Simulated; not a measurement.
# Na on Au(111): the work function

The potential energy of an electron, averaged over planes parallel to the surface, for a clean slab of Au(111) and one with Na on its upper face (PBE). Zero is each slab's Fermi level.

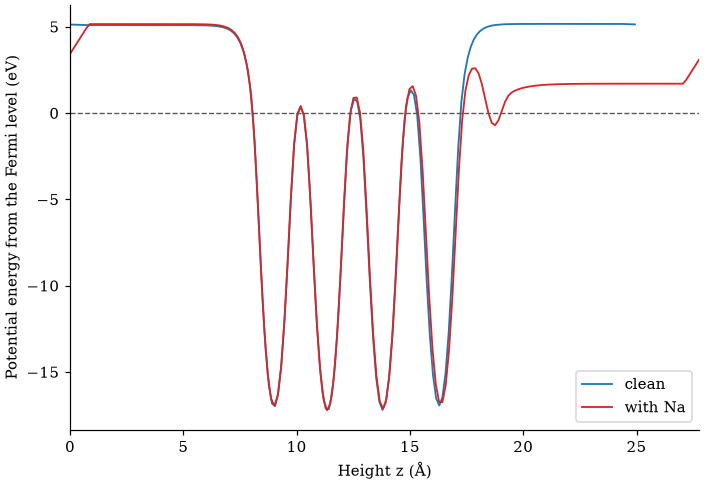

There is one Na atom to 28.8 Å² of surface. Na lowers the work function of the covered face from 5.16 to 1.70 eV; the bare lower face of the same slab stays at 5.15 eV. A drop means that the layer carries a dipole with its positive end outwards, of 0.55 e Å for each adsorbate. The slopes at the cell's edges are the counter-step of the dipole correction.

Values given without a source come from calculations.

Measured cost of the runs behind these results (PBE, cutoff 420 eV), all on 4 threads of Arm Neoverse V1, shared host:

| run | formula | atoms | k-mesh | wall time |
| --- | --- | --- | --- | --- |
| relaxation of atoms | Au | 4 | 12×12×1 | 18 s |
| relaxation of atoms and DOS | NaAu16 | 17 | 6×6×1 | 2.7 min |
